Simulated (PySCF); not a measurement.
**Spin–spin coupling calculation of CH$_{5}$FSSi**

The run: spin–spin coupling calculation of CH$_{5}$FSSi, SMILES CS[SiH2]F. Method and program: PBE0/6-31G* indirect spin-spin coupling, non-relativistic, gas phase (PySCF 2.14.0).

The geometry comes from this level: GFN2-xTB. Figures and captions count atoms from 1; the log counts them from 0 in places.

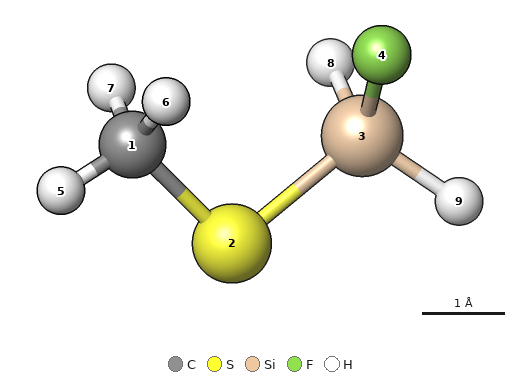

Figure 1. The input geometry (ball-and-stick view, seen at a tilt; atoms are numbered from 1 in the order of the input). Bond lengths as drawn: C–H 1.08 to 1.09 Å, C–S 1.83 Å, F–Si 1.61 Å, H–Si 1.44 to 1.45 Å and S–Si 2.13 Å.

**Summary**

| quantity | value |
| --- | --- |
| outcome | converged |
| total energy | −828.265614 hartree |
| HOMO | −7.05 eV |
| LUMO | 0.16 eV |
| dipole moment | 1.25 D |
| hardware | 1 CPU thread, shared host |
| wall time | 7.4 s |
| peak memory | 0.41 GiB |

**Remarks**

Settings chosen away from the usual ones: PBE0/6-31G*.

**The input**
```
{"job": {"kind": "j", "xc": "PBE0", "basis": "6-31G*"}, "charge": 0, "multiplicity": 1}
C      1.513656    -0.032346     0.143634
S      0.291420    -1.141936    -0.634632
Si    -1.505092    -0.098037    -0.149541
F     -1.295503     1.451383    -0.533089
H      2.490220    -0.465858    -0.041819
H      1.450134     0.951329    -0.310146
H      1.330060     0.025417     1.211784
H     -1.714325    -0.061498     1.285237
H     -2.547008    -0.622460    -0.996608
```

The first line tells a small driver script what to run in PySCF; the rest is the geometry in Å.

Command:
```bash
OMP_NUM_THREADS=1 python <driver script> task.json out
```

**The program's output**
```
coarse grid: 8520 points
cycle   1  E = -828.2437259486  dE =  1.903e-01  |g| = 5.614e-01  |ddm| = 2.644e+00
cycle   2  E = -828.1807126167  dE =  6.301e-02  |g| = 8.479e-01  |ddm| = 1.179e+00
cycle   3  E = -828.3031578906  dE = -1.224e-01  |g| = 5.083e-02  |ddm| = 7.017e-01
cycle   4  E = -828.3037648311  dE = -6.069e-04  |g| = 2.017e-02  |ddm| = 9.455e-02
cycle   5  E = -828.3038930542  dE = -1.282e-04  |g| = 3.786e-03  |ddm| = 3.273e-02
cycle   6  E = -828.3038976332  dE = -4.579e-06  |g| = 5.338e-04  |ddm| = 5.835e-03
final grid: 73344 points
cycle   7  E = -828.2656012282  dE = -6.418e-06  |g| = 6.720e-03  |ddm| = 1.671e-02
cycle   8  E = -828.2655941209  dE =  7.107e-06  |g| = 8.459e-03  |ddm| = 1.469e-02
cycle   9  E = -828.2656136707  dE = -1.955e-05  |g| = 3.344e-04  |ddm| = 8.292e-03
cycle  10  E = -828.2656137035  dE = -3.277e-08  |g| = 8.164e-05  |ddm| = 5.024e-04
cycle  11  E = -828.2656137050  dE = -1.467e-09  |g| = 3.268e-05  |ddm| = 1.090e-04
cycle  12  E = -828.2656137052  dE = -2.319e-10  |g| = 8.891e-06  |ddm| = 3.503e-05
```

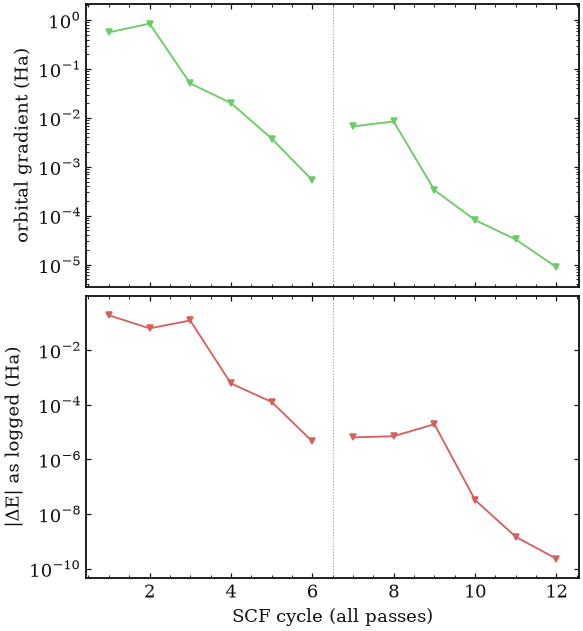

Figure 2. Convergence of the self-consistent field: orbital gradient and size of the energy change against the SCF cycle. The dotted line marks the change from a coarse to the final integration grid. The first 6 cycles use a coarse grid, the final grid takes over at cycle 7, and the field converges after 12 cycles in all.

```
converged SCF energy = -828.2656137052

Indirect spin-spin couplings (Hz)
  i      j    bonds     total        FC       PSO       DSO        SD
  0 C    1 S    1     -5.076    -9.173     2.044     0.033     2.019
  0 C    2 Si   2      1.343     1.073     0.211    -0.001     0.060
  0 C    3 F    3      1.864     2.164    -0.426     0.071     0.055
  0 C    4 H    1    151.438   149.737     0.631     0.723     0.348
  0 C    5 H    1    152.378   150.646     0.591     0.773     0.368
  0 C    6 H    1    147.318   145.544     0.666     0.762     0.346
  0 C    7 H    3      1.377     1.406     0.010    -0.006    -0.033
  0 C    8 H    3      3.551     3.916     0.098    -0.457    -0.007
  1 S    2 Si   1     16.243    11.956     5.426    -0.019    -1.121
  1 S    3 F    2      6.522     2.135     0.653    -0.048     3.781
  1 S    4 H    2      4.728     4.293     0.470    -0.039     0.004
  1 S    5 H    2     -0.282    -0.382     0.270    -0.041    -0.129
  1 S    6 H    2     -0.297    -0.447     0.285    -0.045    -0.090
  1 S    7 H    2      1.645     1.990    -0.246    -0.067    -0.033
  1 S    8 H    2      8.271     8.599    -0.241    -0.051    -0.036
  2 Si   3 F    1    267.518   211.683    61.450    -0.285    -5.330
  2 Si   4 H    3     -8.806    -8.976    -0.111     0.307    -0.027
  2 Si   5 H    3     -2.047    -2.224     0.145    -0.016     0.048
  2 Si   6 H    3     -1.651    -1.869     0.196    -0.056     0.078
  2 Si   7 H    1   -221.360  -221.713     1.424    -0.412    -0.659
  2 Si   8 H    1   -220.178  -220.452     1.380    -0.401    -0.706
  3 F    4 H    4     -0.837    -0.021     0.312    -1.035    -0.093
  3 F    5 H    4      2.024     1.478    -0.608     1.320    -0.166
  3 F    6 H    4      1.367     1.282     0.108    -0.033     0.010
  3 F    7 H    2     52.740    55.544    -1.187    -1.048    -0.568
  3 F    8 H    2     33.305    35.879    -0.671    -1.380    -0.523
  4 H    5 H    2    -15.332   -14.824     1.569    -2.459     0.383
  4 H    6 H    2    -15.751   -15.229     1.595    -2.495     0.378
  4 H    7 H    4     -0.972    -0.311     0.534    -1.190    -0.005
  4 H    8 H    4      1.374     2.479     0.575    -1.696     0.015
  5 H    6 H    2    -13.018   -12.559     1.545    -2.367     0.364
  5 H    7 H    4     -0.332     0.054     0.126    -0.502    -0.010
  5 H    8 H    4     -1.457    -0.334     0.367    -1.487    -0.004
  6 H    7 H    4      1.187     0.524    -0.527     1.174     0.017
  6 H    8 H    4     -1.777    -0.469     0.392    -1.697    -0.004
  7 H    8 H    2     20.509    22.893     0.282    -2.683     0.017
```

Hardware: one thread of Arm Neoverse V2. The machine was shared with other jobs.
